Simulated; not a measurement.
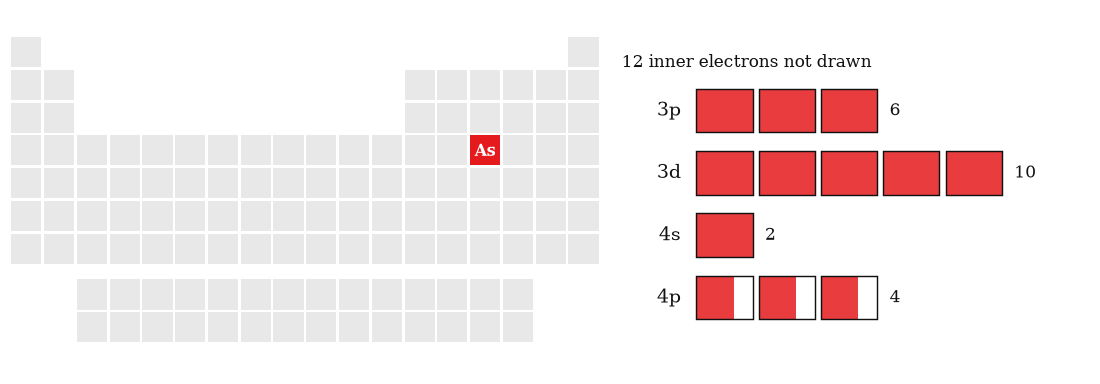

Left, the place of arsenic in the periodic table; right, the outer shells as the input fills them: a box for each of the 2l + 1 orbitals, shaded by the share of the shell that is filled, with the electron count at the right.

**Atomic calculation for As⁻**

System: As⁻, configuration [Ar] 3d10 4s2 4p4.
Method: scalar-relativistic Kohn-Sham, PBEsol, spin-polarised, spherical densities, point nucleus (a radial solver).

**Input file**
```
Z 33
configuration [Ar] 3d10 4s2 4p4
relativity scalar-relativistic
functional pbe_sol,pbe_sol
spin polarised
nucleus point
c 137.035999084
```

Energies in input and log are in hartree, lengths in bohr.

Hardware: 1 CPU thread, shared host.

**The program's output**
```
1s      1   1.0000        -430.25389881
2s      1   1.0000         -54.51022770
2p      1   3.0000         -47.80188740
3s      1   1.0000          -6.89840019
3p      1   3.0000          -4.82472475
3d      1   5.0000          -1.41555502
4s      1   1.0000          -0.49629415
4p      1   3.0000          -0.15969100
1s      2   1.0000        -430.24897659
2s      2   1.0000         -54.50776710
2p      2   3.0000         -47.79749506
3s      2   1.0000          -6.89253325
3p      2   3.0000          -4.81794364
3d      2   5.0000          -1.40479922
4s      2   1.0000          -0.41148908
Etot 1.512450956720476e+45
Ekin -4.421352696650452e+22
Encl -1.5604726234608605e+23
Eh 1.5124509567204766e+45
Exc -5.6588307008006925e+29
err 6.471074663837811e+32
it 121
```

**What the run reported**

```
                   quantity                                                        value
                    outcome                                                not converged
               total energy  1512450956720475941773932210746797460973158400.0000 hartree
             kinetic energy                        −44213526966504517533696.0000 hartree
    electron–nucleus energy                       −156047262346086048595968.0000 hartree
             Hartree energy  1512450956720476575599232324861498209324761088.0000 hartree
exchange–correlation energy                 −565883070080069249108312850432.0000 hartree
             SCF iterations                                                          121
                  wall time                                                        2.1 s
```

**What went wrong**

The run did not meet its convergence test in 121 iterations, so its last values are not results.

Time and hardware: the run behind this lasted 2.1 s of wall time on one thread (processor not recorded).
